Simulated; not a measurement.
## Geometry relaxation, with input and output: C2H7BFN (part 1 of 2)

The run: geometry relaxation of C2H7BFN. Method and program: UKS B3LYP-D4/6-31G*.

The input holds or restrains some coordinates. It belongs to a series of runs on one base structure; here: pulled along the bonds that form and break, towards end A. Figures and captions count atoms from 1; the log counts them from 0 in places.

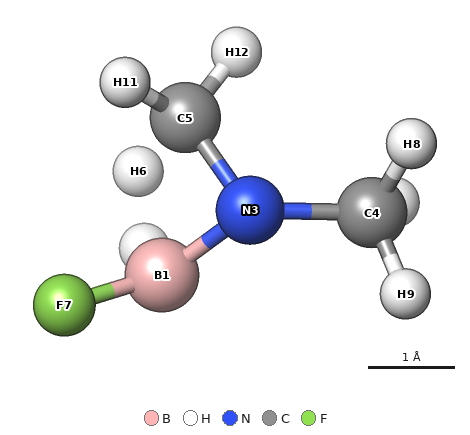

**Figure 1.** The starting structure (ball-and-stick view, seen at a tilt; atoms are numbered from 1 in the order of the input).

### Key numbers

```csv
quantity,value
outcome,converged under the restraints of the input
total energy,−7073.3832 eV
mean-field energy,−7073.0738 eV
"largest force (length of the vector) at the end, held atoms and coordinates included",4.448 eV/Å
hardware,"2 threads of AMD EPYC (Zen 5), 16 GiB of memory available, shared host"
wall time,21 s (CPU time 41 s)
peak memory,0.26 GiB
```

### Input file
```yaml
crystal:
  periodic: [false, false, false]
  atoms:
    - { symbol: B, position_ang: [-0.9788, -0.2772, -0.8612] }
    - { symbol: H, position_ang: [-0.1559, -1.4539, -1.3317] }
    - { symbol: "N", position_ang: [-0.3841, 0.4049, 0.215] }
    - { symbol: C, position_ang: [-0.1578, -0.0085, 1.5772] }
    - { symbol: C, position_ang: [0.7181, 0.4744, -0.6776] }
    - { symbol: H, position_ang: [0.5052, -0.7153, -1.3804] }
    - { symbol: F, position_ang: [-1.6528, 0.2592, -1.8678] }
    - { symbol: H, position_ang: [0.4187, 0.7637, 2.0892] }
    - { symbol: H, position_ang: [-1.1192, -0.1195, 2.0747] }
    - { symbol: H, position_ang: [0.3879, -0.9588, 1.6459] }
    - { symbol: H, position_ang: [0.7421, 1.38, -1.2709] }
    - { symbol: H, position_ang: [1.6768, 0.2509, -0.2125] }
magnetization:
  spin_polarized: true
basis:
  gaussian: { orbitals: "6-31G*" }
hamiltonian:
  xc: b3lyp
  dispersion: d4
relax:
  f_tol: 0.15
  max_steps: 25
  restrain:
    - { distance: [5, 1], at: 1.92, k: 30.0 }
    - { distance: [0, 4], at: 2.9, k: 30.0 }
    - { distance: [0, 1], at: 1.15, k: 30.0 }
    - { distance: [5, 4], at: 1.07, k: 30.0 }
```

Launched with:
```bash
dft run input.yaml --threads 2 --pin off --max-ram 3072MiB --backend cpu --events-out ev --progress --plain --runs-dir out
```

### The program's output
```
The last accepted step is kept in [file] (removed where the run ends without a failure and the disk answers)
Engine: dft, x86_64-unknown-linux-gnu
Functional definition: B3LYP
  parameter a0 = 0.2
  parameter ax = 0.72
  parameter ac = 0.81
  exchange = (1 - a0 - ax)*slater_x + ax*b88_x + a0*exact_x
  correlation = (1 - ac)*vwn_rpa_c + ac*lyp_c
1029 factors; integrals over basis functions are off by at most 4.5e-4 eV
mean field evaluation 1: about -7062.8122 eV, gradient 4.0e1 eV
mean field evaluation 2: about -7051.9676 eV, gradient 6.2e1 eV
mean field evaluation 4: about -7069.6800 eV, gradient 3.1e0 eV
mean field evaluation 8: about -7069.7290 eV, gradient 4.1e-2 eV
mean field evaluation 16: about -7069.7290 eV, gradient 2.3e-5 eV
mean field -7069.72898616 eV, -259.8077482068 hartree, gradient 2.3e-5 eV, S^2 0.000000; 0 other end points of the search recorded, 0 dependent functions left out
the calculation of the forces begins
reference -7069.72917981 eV, -259.8077553235 hartree; 20, 20 occupied and 69, 69 virtual orbitals, 1029 factors
relax step   1: F+E_penalty+E_count = -7070.07070216 eV  Δ(F+E_penalty+E_count) = +0.000e0 eV  max|allowed force component| = 2.843e0 eV/Å  E_restraint = 32.54437556 eV  max|allowed force component, restraints' pulls added| = 3.151e1 eV/Å  Δτ_max = 0.0000 Å  (30 SCF iters, accepted)
  distance H 5 - H 1 = 0.9924 Å
  distance B 0 - C 4 = 1.8650 Å
  distance B 0 - H 1 = 1.5110 Å
  distance H 5 - C 4 = 1.3981 Å
these checks for a lower state are left out or cut short: starts, cluster_reference, orbital_swaps, neighbouring_geometries, increment
1029 factors; integrals over basis functions are off by at most 4.0e-4 eV
mean field -7070.67066059 eV, -259.8423541040 hartree, gradient 4.5e-5 eV, S^2 0.000000; 0 other end points of the search recorded, 0 dependent functions left out
[... from here on the field's lines of each further geometry are left out, up to the last ...]
relax step   2: F+E_penalty+E_count = -7071.00020452 eV  Δ(F+E_penalty+E_count) = -9.295e-1 eV  max|allowed force component| = 3.608e0 eV/Å  E_restraint = 16.26312171 eV  max|allowed force component, restraints' pulls added| = 2.050e1 eV/Å  Δτ_max = 0.1950 Å  (31 SCF iters, accepted)
relax step   3: F+E_penalty+E_count = -7071.10647149 eV  Δ(F+E_penalty+E_count) = -1.063e-1 eV  max|allowed force component| = 6.427e0 eV/Å  E_restraint = 5.82171458 eV  max|allowed force component, restraints' pulls added| = 1.031e1 eV/Å  Δτ_max = 0.1949 Å  (32 SCF iters, accepted)
relax step   4: F+E_penalty+E_count = -7070.73779855 eV  Δ(F+E_penalty+E_count) = +3.687e-1 eV  max|allowed force component| = 5.197e0 eV/Å  E_restraint = 1.12522987 eV  max|allowed force component, restraints' pulls added| = 2.522e0 eV/Å  Δτ_max = 0.1951 Å  (33 SCF iters, accepted)
relax step   5: F+E_penalty+E_count = -7070.99682270 eV  Δ(F+E_penalty+E_count) = -2.590e-1 eV  max|allowed force component| = 5.005e0 eV/Å  E_restraint = 0.74170666 eV  max|allowed force component, restraints' pulls added| = 1.002e0 eV/Å  Δτ_max = 0.1971 Å  (33 SCF iters, accepted)
relax step   6: F+E_penalty+E_count = -7071.25233494 eV  Δ(F+E_penalty+E_count) = -2.555e-1 eV  max|allowed force component| = 5.057e0 eV/Å  E_restraint = 0.61423170 eV  max|allowed force component, restraints' pulls added| = 1.295e0 eV/Å  Δτ_max = 0.1950 Å  (33 SCF iters, accepted)
relax step   7: F+E_penalty+E_count = -7071.47019054 eV  Δ(F+E_penalty+E_count) = -2.179e-1 eV  max|allowed force component| = 4.779e0 eV/Å  E_restraint = 0.52449130 eV  max|allowed force component, restraints' pulls added| = 1.271e0 eV/Å  Δτ_max = 0.1999 Å  (32 SCF iters, accepted)
relax step   8: F+E_penalty+E_count = -7071.76816435 eV  Δ(F+E_penalty+E_count) = -2.980e-1 eV  max|allowed force component| = 4.587e0 eV/Å  E_restraint = 0.52462529 eV  max|allowed force component, restraints' pulls added| = 1.023e0 eV/Å  Δτ_max = 0.1948 Å  (33 SCF iters, accepted)
relax step   9: F+E_penalty+E_count = -7072.02501851 eV  Δ(F+E_penalty+E_count) = -2.569e-1 eV  max|allowed force component| = 4.433e0 eV/Å  E_restraint = 0.50293158 eV  max|allowed force component, restraints' pulls added| = 9.284e-1 eV/Å  Δτ_max = 0.2000 Å  (31 SCF iters, accepted)
relax step  10: F+E_penalty+E_count = -7072.27972588 eV  Δ(F+E_penalty+E_count) = -2.547e-1 eV  max|allowed force component| = 4.311e0 eV/Å  E_restraint = 0.46731376 eV  max|allowed force component, restraints' pulls added| = 8.611e-1 eV/Å  Δτ_max = 0.1950 Å  (31 SCF iters, accepted)
relax step  11: F+E_penalty+E_count = -7072.58644902 eV  Δ(F+E_penalty+E_count) = -3.067e-1 eV  max|allowed force component| = 4.171e0 eV/Å  E_restraint = 0.45751856 eV  max|allowed force component, restraints' pulls added| = 1.198e0 eV/Å  Δτ_max = 0.2000 Å  (31 SCF iters, accepted)
relax step  12: F+E_penalty+E_count = -7072.88204725 eV  Δ(F+E_penalty+E_count) = -2.956e-1 eV  max|allowed force component| = 4.220e0 eV/Å  E_restraint = 0.45337134 eV  max|allowed force component, restraints' pulls added| = 8.257e-1 eV/Å  Δτ_max = 0.1949 Å  (31 SCF iters, accepted)
relax step  13: F+E_penalty+E_count = -7073.13944907 eV  Δ(F+E_penalty+E_count) = -2.574e-1 eV  max|allowed force component| = 4.142e0 eV/Å  E_restraint = 0.42966661 eV  max|allowed force component, restraints' pulls added| = 6.587e-1 eV/Å  Δτ_max = 0.1998 Å  (30 SCF iters, accepted)
relax step  14: F+E_penalty+E_count = -7073.31510688 eV  Δ(F+E_penalty+E_count) = -1.757e-1 eV  max|allowed force component| = 4.121e0 eV/Å  E_restraint = 0.40269257 eV  max|allowed force component, restraints' pulls added| = 1.805e-1 eV/Å  Δτ_max = 0.2000 Å  (29 SCF iters, accepted)
relax step  15: F+E_penalty+E_count = -7073.38558953 eV  Δ(F+E_penalty+E_count) = -7.048e-2 eV  max|allowed force component| = 4.260e0 eV/Å  E_restraint = 0.42396209 eV  max|allowed force component, restraints' pulls added| = 2.054e-1 eV/Å  Δτ_max = 0.1688 Å  (28 SCF iters, accepted)
relax step  16: F+E_penalty+E_count = -7073.38169536 eV  Δ(F+E_penalty+E_count) = +3.894e-3 eV  max|allowed force component| = 4.174e0 eV/Å  E_restraint = 0.41900667 eV  max|allowed force component, restraints' pulls added| = 2.492e-1 eV/Å  Δτ_max = 0.0346 Å  (28 SCF iters, accepted)
the calculation of the forces begins
reference -7073.07381400 eV, -259.9306683628 hartree; 20, 20 occupied and 69, 69 virtual orbitals, 1029 factors
relax step  17: F+E_penalty+E_count = -7073.38303893 eV  Δ(F+E_penalty+E_count) = -1.344e-3 eV  max|allowed force component| = 4.202e0 eV/Å  E_restraint = 0.41897411 eV  max|allowed force component, restraints' pulls added| = 5.851e-2 eV/Å  Δτ_max = 0.0159 Å  (29 SCF iters, accepted)
  distance H 5 - H 1 = 1.9724 Å
  distance B 0 - C 4 = 2.7458 Å
  distance B 0 - H 1 = 1.1802 Å
  distance H 5 - C 4 = 1.0925 Å
1029 factors; integrals over basis functions are off by at most 5.3e-4 eV
mean field evaluation 128: about -7072.5096 eV, gradient 1.2e1 eV
```

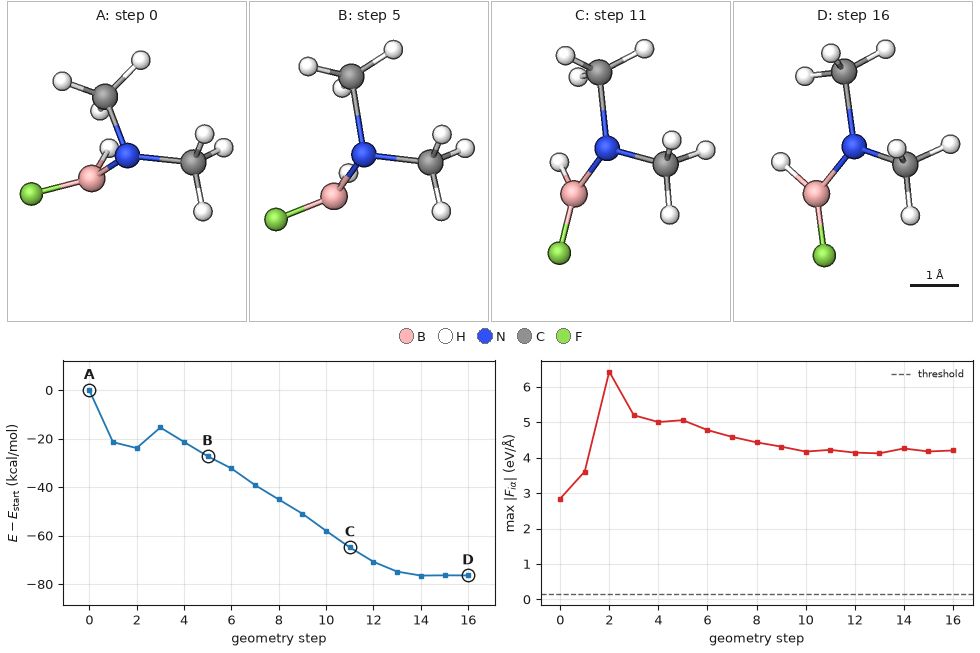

**Figure 2.** Frames of the restrained relaxation (ball-and-stick view, seen at a tilt) above the curves, on which the letters mark them (the first geometry is step 0 here and step 1 in the log).

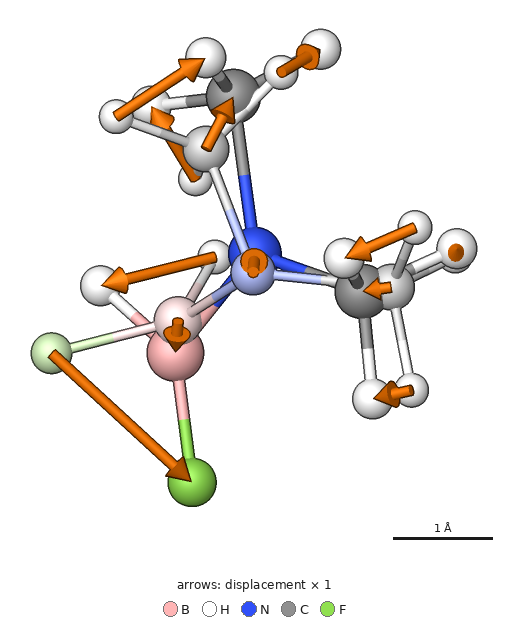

**Figure 3.** Start (faint) and end (solid) with the displacements as orange arrows, at true length (ball-and-stick view, seen at a tilt). The two geometries are laid on each other by the best rigid fit. The largest move after the best rigid fit is that of F7, 1.94 Å. By element the largest moves are F 1.94 Å, H 1.29 Å, C 0.63 Å, N 0.61 Å, B 0.40 Å. Among the contacts that change: B1–H2 1.511 → 1.180 Å, C5–H6 1.398 → 1.092 Å, N3–C5 1.420 → 1.611 Å, B1–N3 1.406 → 1.486 Å. New bonds form: B1–H2 (1.51 → 1.18 Å). Among the angles that change: B1–N3–C5 82.6° → 124.9°, H2–B1–F7 110.8° → 132.9°, H6–C5–H12 100.0° → 114.2°. After 16 geometry steps the energy has fallen by 76.4 kcal/mol. Largest force component: 2.8 eV/Å at the start, 4.2 eV/Å at the end. (Atoms are counted from 1 in the order of the input.)

```
mean field -7073.07362011 eV, -259.9306612375 hartree, gradient 5.0e-5 eV, S^2 0.000000; 1 other end points of the search recorded, 0 dependent functions left out
the calculation of the forces begins
reference -7073.07381400 eV, -259.9306683628 hartree; 20, 20 occupied and 69, 69 virtual orbitals, 1029 factors
Total energy: -7073.38323282 eV, -259.9420392948 hartree
Atom 0 at    -1.257974    -0.570592    -0.946098 Å, force     3.965758     1.503238     1.339701 eV/Å
Atom 1 at    -0.749714    -0.626009    -2.009758 Å, force    -1.087083    -0.551596    -1.086865 eV/Å
Atom 2 at    -0.148319    -0.065147    -0.096284 Å, force     0.030365     0.006674    -0.009426 eV/Å
Atom 3 at    -0.311181     0.166407     1.331422 Å, force     0.015919     0.014734     0.058513 eV/Å
Atom 4 at     1.332360     0.282383    -0.626596 Å, force    -4.202043    -1.278103     0.074591 eV/Å
Atom 5 at     1.083081     0.010558    -1.654925 Å, force     1.314974     0.331372    -0.346134 eV/Å
Atom 6 at    -2.480222    -0.848494    -0.515282 Å, force     0.003986    -0.018270    -0.012787 eV/Å
Atom 7 at    -0.133228     1.221157     1.595875 Å, force    -0.004577    -0.047174    -0.009429 eV/Å
Atom 8 at    -1.330075    -0.091765     1.636922 Å, force     0.006939     0.004995     0.006789 eV/Å
Atom 9 at     0.387574    -0.445721     1.923684 Å, force    -0.030047     0.028699    -0.016900 eV/Å
Atom 10 at     1.544167     1.342326    -0.483587 Å, force    -0.008904     0.001427     0.002773 eV/Å
Atom 11 at     2.063731    -0.375204    -0.155474 Å, force    -0.005287     0.004004    -0.000826 eV/Å
Dipole moment:     0.361803     0.134418     0.132999 e Å
```

### Trajectory as extended XYZ (Å, eV, eV/Å), 17 frames, from step=1 to step=17
```
12
Properties=species:S:1:pos:R:3:forces:R:3 step=1 energy=-7070.07070
B    -0.9788   -0.2772   -0.8612    0.9074  -2.1296  -1.4854
H    -0.1559   -1.4539   -1.3317   -2.8427  -0.4964   0.8599
N    -0.3841    0.4049    0.2150   -0.4008   0.3359   0.4126
C    -0.1578   -0.0085    1.5772   -0.0452  -0.1926   0.0045
C     0.7181    0.4744   -0.6776    1.5382   0.2568  -0.1335
H     0.5052   -0.7153   -1.3804    1.1590   2.4234   0.2515
F    -1.6528    0.2592   -1.8678   -0.5134  -0.1372  -0.0286
H     0.4187    0.7637    2.0892    0.0584   0.0666   0.1202
H    -1.1192   -0.1195    2.0747   -0.1356  -0.0501   0.1586
H     0.3879   -0.9588    1.6459    0.0626  -0.0884   0.0779
H     0.7421    1.3800   -1.2709    0.0586   0.1711  -0.2743
H     1.6768    0.2509   -0.2125    0.1537  -0.1597   0.0367
12
Properties=species:S:1:pos:R:3:forces:R:3 step=2 energy=-7071.00021
B    -1.0715   -0.3880   -0.8826    3.0205  -0.8443  -0.2492
H    -0.3127   -1.5114   -1.2966   -2.5729   0.6091   0.8844
N    -0.3779    0.3794    0.1870   -0.4709   0.2925  -0.6123
C    -0.1590   -0.0084    1.5723    0.0284  -0.2981  -0.5641
C     0.8287    0.5060   -0.6738   -3.6079  -2.4266  -1.2201
H     0.6117   -0.5530   -1.3624    1.6747   2.5967   0.3341
F    -1.6640    0.2516   -1.8761   -0.8508  -0.2185   0.1813
H     0.4185    0.7640    2.0887   -0.0107   0.0510   0.0118
H    -1.1200   -0.1198    2.0750   -0.1032  -0.0111   0.0872
H     0.3882   -0.9591    1.6472    0.0733  -0.1358   0.2296
H     0.7527    1.3885   -1.2762    0.4968   0.4758  -0.4074
H     1.7055    0.2500   -0.2027    2.3228  -0.0908   1.3247
```
